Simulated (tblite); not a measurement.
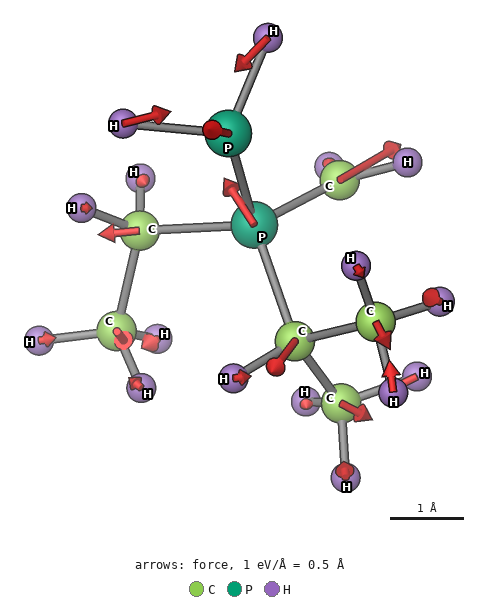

Starting geometry of C₆H₁₆P₂ with the computed forces as red arrows. Style: ball-and-stick. Shown at a tilt.

Theory: tblite 0.8.0, GFN2-xTB geometry optimisation, gas phase. 

Is this structure relaxed? If not, where do the atoms go?

It isn't relaxed: the largest force vector, on a C atom, is 2.87 eV/Å. The final displacements have little in common with the starting forces (cosine between the two patterns 0.22). After 128 geometry steps the energy has fallen by 183.2 kJ/mol. The largest move after the best rigid fit is that of an H atom, 1.44 Å. By element the largest moves are H 1.44 Å, C 0.57 Å, P 0.21 Å. Among the contacts that change: P–P 2.176 → 2.274 Å, H–P 1.479 → 1.392 Å, C–P 1.626 → 1.706 Å, H–P 1.446 → 1.390 Å. Among the angles between lasting bonds that change: P–P–H 109.5° → 88.9°, C–P–P 110.7° → 131.0°, P–P–H 110.8° → 91.2°. Among other motions, groups turn about C–P by about 40°, C–C by about 35°.
